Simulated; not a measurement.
# Single-point calculation, with input and output: Sb

System: Sb (P6/mmm, 1 atom in the cell).
Method: DFT, PBE, all-electron PAW with datasets made for the crystal, scalar-relativistic, no spin polarisation.

It belongs to a series of runs on one base structure; here: volume scaled by 0.6, crystal datasets. Figures and captions count atoms from 1; the log counts them from 0 in places.

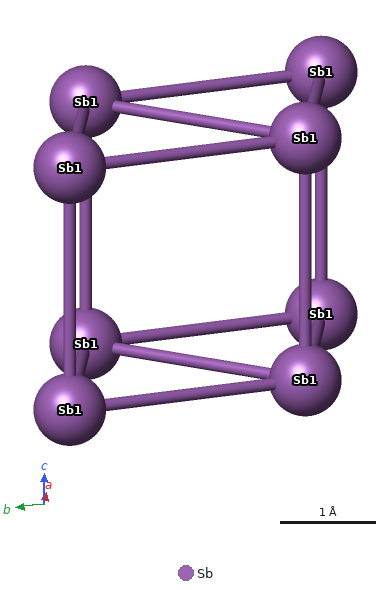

Figure 1. The structure (ball-and-stick view of the cell of the calculation, seen at an oblique angle; atoms are numbered from 1 in the order of the input). Near neighbours in the crystal (not all of them lie inside the picture): Sb has 8 Sb at 2.63 to 2.77 Å.

**Summary**

| quantity | value |
| --- | --- |
| outcome | converged |
| space group (tolerance 0.01 Å) | P6/mmm (191) |
| electrons in bands (core shells apart) | 5 |
| free energy | −176365.9628 eV |
| Fermi energy | 25.041 eV |
| pressure | 91.84 GPa |
| largest force (length of the vector) | under 0.001 eV/Å |
| hardware | 1 thread of Intel Xeon (Granite Rapids), 64 GiB of memory available, shared host |
| wall time | 5.5 s |
| peak memory | 0.41 GiB |

**Remarks**

The cell is under a pressure of 92 GPa at this level, so it is not at its equilibrium volume.

**Input file**
```yaml
crystal:
  lattice:
    - [2.770525831, 0.0, 0.0]
    - [-1.3852629155, 2.3993457515, 0.0]
    - [0.0, 0.0, 2.6318626337]
  atoms:
    - { symbol: Sb, position: [0.0, 0.0, 0.0] }
kpoints:
  mp_grid: { grid: [13, 13, 12] }
scf:
  occupations: { method: fermi_dirac, width: 0.05 }
hamiltonian:
  xc: pbe
  pseudopotentials: { kind: all_electron, datasets: crystal }
output:
  forces: true
  stress: true
  eigenvalues: true
```

Run as:
```bash
dft run input.yaml --threads 1 --pin off --max-ram 2048MiB --backend cpu --events-out ev --progress --plain --runs-dir out
```

**The program's output**
```
hamiltonian.pseudopotentials.datasets: crystal makes datasets for this crystal and solves the spheres of its atoms anew in each pass: cutoff 220.0 eV, the density's 1100.0 eV; recipe d2853d138caf.33, for an error of 0.50 meV an atom under PBE, 0.5 meV for the cell; an energy difference from a run of another recipe may be off by several times the error for the cell, under r2SCAN by more, where some 0.1 meV an atom stays at smaller errors; Sb in spheres of 1.312 Å, 5 of its electrons in bands, 18 on its site; only band paths and densities of states list, in semicore columns, the levels of the semicore shells that are solved separately: 4s of Sb, 4p of Sb, 4d of Sb
Engine: dft, x86_64-unknown-linux-gnu
Pseudopotentials: kind: all_electron
Pseudopotential: Sb, paw, valence charge 23, recommended cutoff 220 eV (normal), crystal/all_electron/pbe/scalar/gaussian/Sb, Koelling and Harmon's equation, gaussian nucleus
Functional definition: PBE
  parameter kappa = 0.804
  parameter beta = 0.06672455060314922
  exchange = pbe_x(kappa = kappa, mu = beta*pi^2/3)
  correlation = pbe_c(beta = beta)
Crystal: 1 atoms, lattice volume = 17.495 Å³
Basis set: ecut = 220 eV, 133 PW (Γ), exchange–correlation on 30×30×30 points (8 copies of the dense FFT grid, shifted against one another)
Bands: 7, of which v1, the nominal top of the filled ones, is band 3 counted from 1 (2 counted from 0)
Symmetry: 24 space group operations
Space group: P6/mmm (ITA 191), of the structure as read, at distance tolerance 2.6e-5 Å
k-points: 147 of 2028
Non-local potential: Sb, projectors of the file, l = 0: 1, l = 1: 1
PAW form: soft (Blöchl's): semilocal exchange-correlation on the pseudo side does not see the compensation charge
PAW one-centre angular grid: Sb, 110 points (default); XC on its mesh's 1847 points in the sphere
Initial density: superposition of atomic densities (neutral atoms: chi_scale 0, normalization atom)
Initial wavefunctions: pseudopotential atomic-orbital guess
Functional: x = pbe(κ = 0.804, μ = 0.2195149727645171), c = pbe(β = 0.06672455060314922)
iter 1 solved again at ethr=1.39e-3 eV; its pass at ethr=1.00e-1 eV (dr2=6.94e-2 eV) is discarded
SCF iter   1: F=—  HF=-176365.985586 eV  |F-HF|=—  |Δ(HF+E_count)|=         —  Δρ=2.38e-2  dr2=6.83e-2  ethr=1.39e-3  ⟨swp⟩=4.7  Hψ=8339  notcnv=0
preconditioner: auto → none  [metal: Δε(μ)=0.047 eV  Ē_g=15.986 eV  σ=0.050 eV  W_gap=0.22  n_scr=0 (ndim 8)  ℏωp=19.9 eV  f_vac=0.000  D(μ)=0.39/eV (n_scr^D=0)]
SCF iter   2: F=—  HF=-176365.984252 eV  |F-HF|=—  |Δ(HF+E_count)|=   1.33e-3  Δρ=1.29e-2  dr2=1.98e-2  ethr=1.37e-3  ⟨swp⟩=3.8  Hψ=3093  notcnv=0  defer=1
iter 3 solved again at ethr=2.94e-6 eV; its pass at ethr=3.97e-4 eV (dr2=1.47e-4 eV) is discarded
SCF iter   3: F=—  HF=-176365.963608 eV  |F-HF|=—  |Δ(HF+E_count)|=   2.06e-2  Δρ=1.21e-3  dr2=1.44e-4  ethr=2.94e-6  ⟨swp⟩=2.9  Hψ=6733  notcnv=0  defer=2
SCF iter   4: F=—  HF=-176365.962836 eV  |F-HF|=—  |Δ(HF+E_count)|=   7.72e-4  Δρ=7.73e-4  dr2=6.97e-5  ethr=2.88e-6  ⟨swp⟩=3.1  Hψ=2094  notcnv=0
SCF iter   5: F=—  HF=-176365.962784 eV  |F-HF|=—  |Δ(HF+E_count)|=   5.19e-5  Δρ=1.74e-4  dr2=6.24e-6  ethr=1.39e-6  ⟨swp⟩=2.4  Hψ=1543  notcnv=0  defer=7
SCF iter   6: F=—  HF=-176365.962758 eV  |F-HF|=—  |Δ(HF+E_count)|=   2.60e-5  Δρ=3.61e-5  dr2=2.16e-7  ethr=1.25e-7  ⟨swp⟩=3.0  Hψ=1793  notcnv=0
SCF iter   7: F=—  HF=-176365.962757 eV  |F-HF|=—  |Δ(HF+E_count)|=   9.74e-7  Δρ=4.94e-6  dr2=1.15e-9  ethr=4.32e-9  ⟨swp⟩=3.0  Hψ=1780  notcnv=0
SCF iter   8: F=-176365.962757 eV  HF=-176365.962757 eV  |F-HF|=1.16e-10  |Δ(HF+E_count)|=   7.45e-9  Δρ=7.82e-7  dr2=4.63e-11  ethr=2.30e-11  ⟨swp⟩=3.1  Hψ=1780  notcnv=0
SCF 1 converged in 8 iterations: F = -176365.962754 eV  dr2 = 4.63e-11
  Residual-converged pass: ⟨swp⟩=2.6  Hψ=1504  notcnv=0  max |occ|·‖R‖ = 3.7e-6 eV (tolerance 3.7e-6 eV)  dr2=5.35e-11  dr2_onsite=5.77e-10  max |Δocc| = 5.3e-10
  greatest PAW one-centre occupation: 0.671 electrons in one spin orbital (limit 2), on the Sb atom at site 0 (counted from 0), in its partial waves of l = 0
```

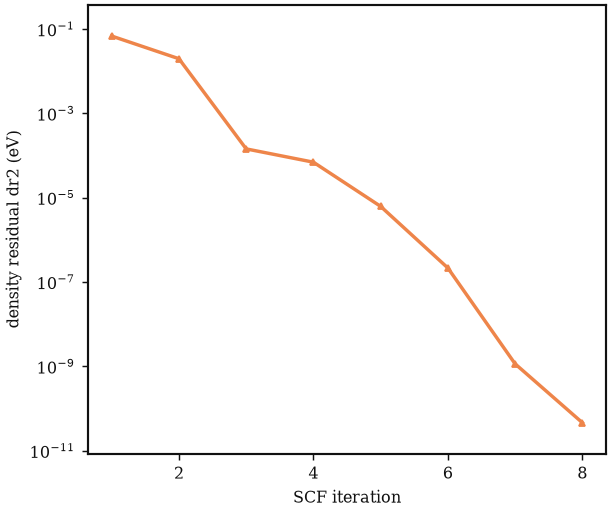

Figure 2. Convergence of the self-consistent field: density residual dr2 against the SCF iteration. The residual falls at every step.

```
SCF converged after 8 iterations
Free energy (F): -176365.962754 eV
Harris-Foulkes:  -176365.962754 eV  (|F-HF|=1.16e-10)
Internal energy: -176365.959622 eV  (E = F + TS)
E sigma→0 (E₀):  -176365.961188 eV
Entropy (-TS):   -0.003132 eV (-3.132 meV/atom)
Past the cutoff: the bands carry plane waves up to 1.75 times it, of which those up to 1.5 times it add -0.000040 eV an atom, each by itself; the spheres take 0.000121 eV an atom off the energy for waves past 1.75 times it
By the cutoff:   a pressure is off by up to 0.007 GPa (1.2 times the spheres' own share and the shells' term, over an atom's volume, and 0.004 GPa: a bound that held against runs at twice the plane waves)
Past the cutoffs: a stress includes 0.0057 GPa for waves and charges beyond them, in addition to the slope of what the spheres take
In the spheres:  the bands' charges fall short by 5.6e-7 e at most (sound up to 1e-3), those of shells solved beside the bands by 4.0e-7 e (sound up to 5e-4)
Fermi energy:    25.040630 eV
--- Per-component energies (eV) ---
  E_band       = 89.112746
  E_kinetic    = 60.110313
  E_local      = -2764.555743  (includes V_loc(G=0)·N_el)
  E_nonlocal   = 14.476267
  E_hartree    = 1450.493845
  E_xc         = -107.495556
  E_vxc        = -105.135384  (∫ρ·V_xc dr)
  E_paw        = -180065.978775  (= ΣΔE_a)
  E_vpaw       = -9260.088542  (= ΣTr[D̂ρ^β])
  E_ewald      = -4196.327793
  E_smearing   = -0.003132  (= −TS)
  E_closure    = 9243.317821  (closes the sum)
  Σ components = -176365.962754   (vs F -176365.962754, Δ=0.00e0)
  The terms above E_closure are by the made datasets' own strengths, without shells solved beside the bands.
--- Forces (eV/Å), atoms counted from 1 ---
  atom   1  Sb    -0.00000000     0.00000000     0.00000000
  max |Σ_I F_I| component: 1.64e-32 eV/Å
--- Stress (GPa, compression-positive) ---
       91.837301       0.000000       0.000000
        0.000000      91.837301       0.000000
        0.000000       0.000000      91.843806
  P = ⅓ Tr σ = 91.8395 GPa (918.395 kbar)
  It holds what live shells' own plane waves past their cutoff add
--- Band table (eV; the first three rows and the last of 147) ---
  k-point 0: bands = ["7.3649", "29.1769", "32.6394", "32.6394", "33.3071"]
  k-point 1: bands = ["7.5242", "27.2533", "32.8531", "32.8531", "34.8542"]
  k-point 2: bands = ["8.0039", "24.2472", "33.4803", "33.4803", "35.1970"]
  k-point 146: bands = ["20.1657", "20.7742", "22.2106", "22.5420", "26.8604"]
```
